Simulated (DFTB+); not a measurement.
**Geometry relaxation of C4H4Br (charge −1)**

- system: C4H4Br, charge −1
- method: GFN2-xTB, R-SCC, dispersion built in (DFTB+ 25.1)

The geometry comes from this level: GFN2-xTB.

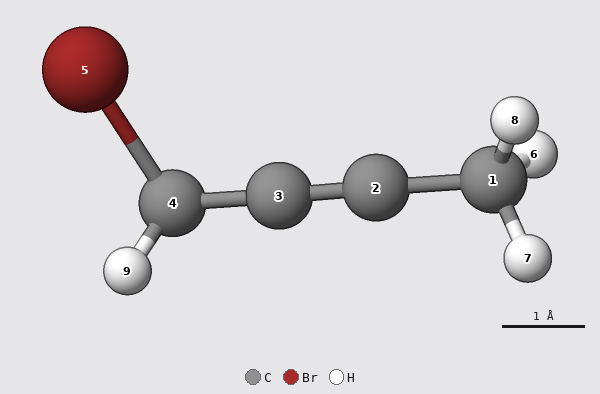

**Figure 1.** The starting structure (ball-and-stick view, seen on its broad side; atoms are numbered from 1 in the order of the input).

**Input file (dftb_in.hsd)**
```
Geometry = GenFormat {
  9 C
  C Br H
     1  1      0.034840     -1.559280     -0.958130
     2  1      0.041240     -0.354880     -0.141540
     3  1     -0.030720      0.618450      0.582170
     4  1     -0.310550      1.673160      1.444230
     5  2     -0.329430      3.448330      0.417180
     6  3     -0.979370     -1.965440     -1.088290
     7  3      0.651810     -2.339390     -0.496310
     8  3      0.443160     -1.354670     -1.954970
     9  3      0.479010      1.833720      2.195670
}

Driver = gDIIS {
  MovedAtoms = 1:-1
  MaxForceComponent = 0.001
  MaxSteps = 100
  AppendGeometries = Yes
}

Hamiltonian = xTB {
  Method = "GFN2-xTB"
  Charge = -1
}

Analysis {
  PrintForces = Yes
}

Options {
  WriteResultsTag = Yes
}

ParserOptions {
  ParserVersion = 14
}
```

Run on 1 thread of Intel Xeon (Sapphire Rapids), 16 GiB of memory available, shared host.

Launch command:
```bash
dftb+ > run.log
```

**Output**
```
|  DFTB+ development version (commit: a23bfb2)

Reading input file 'dftb_in.hsd'
Parser version: 14

--------------------------------------------------------------------------------
WARNING!
-> This driver is deprecated and will be removed in future versions.
Please use the GeometryOptimisation driver instead.
Path: dftbplusinput/Driver/gDIIS
Line: 15-20 (File: dftb_in.hsd)

Processed input in HSD format written to 'dftb_pin.hsd'

Starting initialization...
--------------------------------------------------------------------------------
WARNING!
-> Dipole printed for a charged system : origin dependent quantity
OpenMP threads:              1
Chosen random seed:          196106419
Current stacksize:           unlimited
Mode:                        Modified gDIIS relaxation
WARNING!
-> This geometry optimisation method requires force related energies for accurate minimisation.
Self consistent charges:     Yes
SCC-tolerance:                 0.100000E-04
Max. scc iterations:                    100
Shell resolved Hubbard:      Yes
Spin polarisation:           No
Nr. of up electrons:            14.000000
Nr. of down electrons:          14.000000
Periodic boundaries:         No
Electronic solver:           Relatively robust
Mixer:                       Broyden mixer
Mixing parameter:                  0.200000
Nr. of chrg. vec. in memory:            100
Max. SCC-cycles:                        100
Nr. of moved atoms:                       9
Max. nr. of geometry steps:             100
Force tolerance:               0.100000E-02
tblite library version:      0.3.0
-> parametrization:          GFN2-xTB
-> repulsion:                Yes
-> dispersion:               Yes
-> halogen bonding:          No
-> electrostatics:           Yes
   -> isotropic:             Yes
   -> anisotropic:           Yes
   -> third-order:           Yes
Electronic temperature:              0.950045E-03 H      0.258520E-01 eV
Initial charges:             Set automatically (system chrg:  -0.100E+01)
Included shells:             C:  s, p
                            Br:  s, p, d
                             H:  s
Extra options:
                             Mulliken analysis
Force type                   original

--------------------------------------------------------------------------------

***  Geometry step: 0

 iSCC Total electronic   Diff electronic      SCC error
    1   -0.14982078E+02    0.00000000E+00    0.72901374E+00
    2   -0.15002228E+02   -0.14982078E+02    0.59960077E+00
    3   -0.14998700E+02   -0.20150100E-01    0.21049642E+00
    4   -0.14997912E+02    0.35281885E-02    0.13644976E+00
    5   -0.14996461E+02    0.78763970E-03    0.11687340E+00
    6   -0.14996637E+02    0.14508219E-02    0.83294189E-01
    7   -0.14997449E+02   -0.17608103E-03    0.55790694E-01
    8   -0.14997994E+02   -0.81155908E-03    0.28585194E-01
    9   -0.14998692E+02   -0.54541262E-03    0.41437132E-02
   10   -0.14998805E+02   -0.69754846E-03    0.22025069E-02
   11   -0.14998824E+02   -0.11319694E-03    0.17482604E-02
   12   -0.14998826E+02   -0.19169559E-04    0.11743201E-02
   13   -0.14998816E+02   -0.20323400E-05    0.53060665E-03
   14   -0.14998816E+02    0.10303417E-04    0.36799551E-03
   15   -0.14998817E+02    0.42869353E-06    0.30912981E-04
   16   -0.14998818E+02   -0.18282246E-05    0.16642924E-04
   17   -0.14998818E+02   -0.28744845E-06    0.26138090E-05

Total Energy:                      -14.7821409536 H         -402.2425 eV
Extrapolated to 0K:                -14.7821409536 H         -402.2425 eV
Total Mermin free energy:          -14.7821409536 H         -402.2425 eV
Force related energy:              -14.7821409536 H         -402.2425 eV

Maximal force component:             0.216430E-03
Averaged force norm:                 0.139759E-03

Geometry converged

--------------------------------------------------------------------------------
--------------------------------------------------------------------------------
SCC                                    +       0.01 ( 76.0%)       0.03 ( 89.3%)
--------------------------------------------------------------------------------
Missing                                +       0.00 ( 24.0%)       0.00 ( 10.7%)
Total                                  =       0.01 (100.0%)       0.03 (100.0%)
--------------------------------------------------------------------------------
```

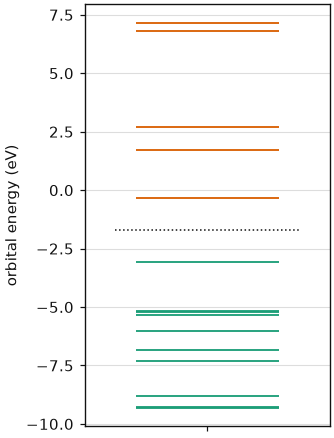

**Figure 2.** Orbital energies near the frontier; the dotted line parts filled from empty levels, and levels within 0.02 eV of each other stand side by side. Highest filled −3.08 eV, lowest empty −0.32 eV, 2.76 eV apart.

**Key numbers**

| quantity | value |
| --- | --- |
| outcome | converged |
| total energy | −14.782141 hartree |
| basis functions | 29 |
| largest force | 0.014 eV/Å |
| HOMO | −3.08 eV |
| LUMO | −0.32 eV |
| peak memory | 0.072 GiB |

Settings chosen away from the usual ones: optimiser.

Time and hardware: the DFTB+ run behind this (9 atoms in its input) took 0.06 s of wall time on one thread of Intel Xeon Platinum 8488C (Sapphire Rapids). The machine was shared with other jobs.
